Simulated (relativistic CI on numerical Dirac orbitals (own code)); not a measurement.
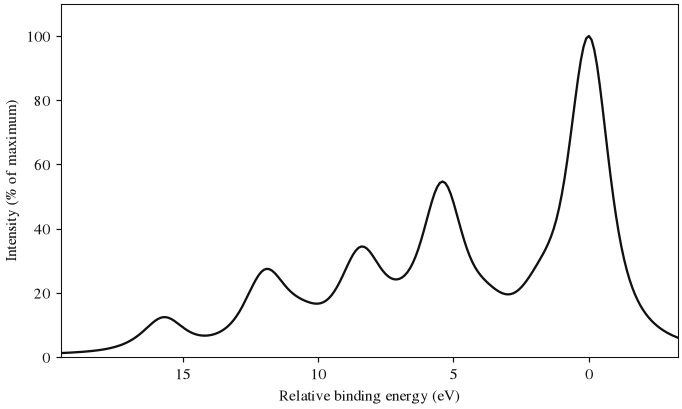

3s photoemission of nominal Ni³⁺ (d⁷) with U_dd = 6.3, U_pd = 7.7, 10Dq = 1.45 (ligand 0.5), V(eg) = 1.25, V(t2g) = −0.55 eV, final-state hopping scaled by 1. Charge-transfer multiplet model of a cubic metal–ligand cluster, up to 3 ligand holes (L), atomic integrals computed for Dirac–Coulomb–Breit ions and scaled by 0.7, 20 K, Voigt broadening (Lorentzian 1.4 eV, Gaussian 0.8 eV). Energies are counted from the highest peak in the lower part of the range.

Q: Estimate the charge-transfer energy Δ and the make-up of the ground state.

A: Δ = 0 eV, below U_dd, on the charge-transfer side of the Zaanen–Sawatzky–Allen scheme. The ground state is 39 % d⁷, 58 % d⁸L and 3 % d⁹L², with 7.65 d electrons and S = 0.55. The main maxima lie at 0.0 eV (100), 5.4 eV (55), 8.4 eV (34), 11.9 eV (27) and 15.7 eV (12), heights in % of the largest.

Limits of the model: exchange splitting of an s hole is too large without intra-shell correlation.
